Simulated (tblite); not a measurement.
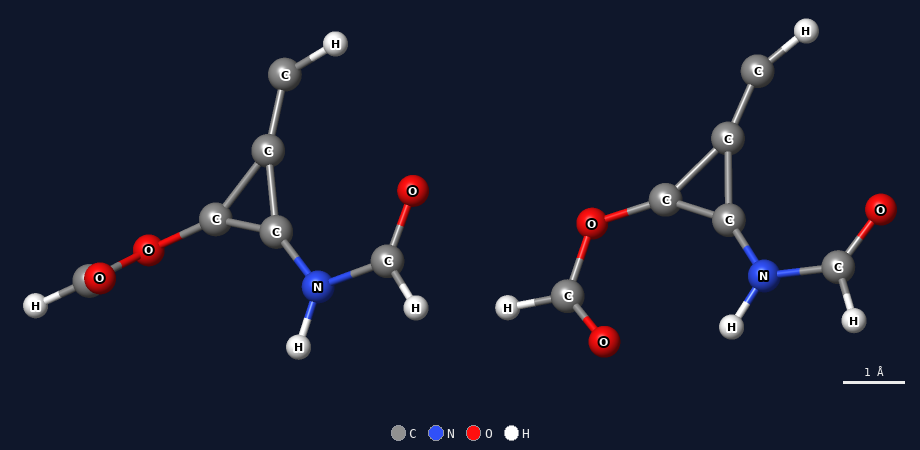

Two geometries of C6H4NO3 (multiplicity 2), drawn at one scale. One is the start of a relaxation, the other its converged end. Style: ball-and-stick. Shown at a tilt.

All numbers below come from GFN2-xTB geometry optimisation, gas phase (tblite). 

Which geometry has the lower energy?

Answer. The right one is the relaxed one. Over 84 geometry steps the energy falls by 1.252 eV. The largest move after the best rigid fit is that of an O atom, 1.39 Å. By element the largest moves are O 1.39 Å, H 0.59 Å, C 0.46 Å, N 0.31 Å. Some distances before and after: C–O 1.416 → 1.332 Å, C–O 1.273 → 1.199 Å, C–C 1.455 → 1.528 Å, C–N 1.422 → 1.352 Å. Among the angles between lasting bonds that change: C–C–H 123.1° → 147.4°, O–C–H 117.5° → 108.9°, C–C–C 147.6° → 153.6°. Among other motions, torsion angles change about C–O by about 60°. Cost: 0.57 s on 1 thread of AMD EPYC 7B13, with other jobs on the host.
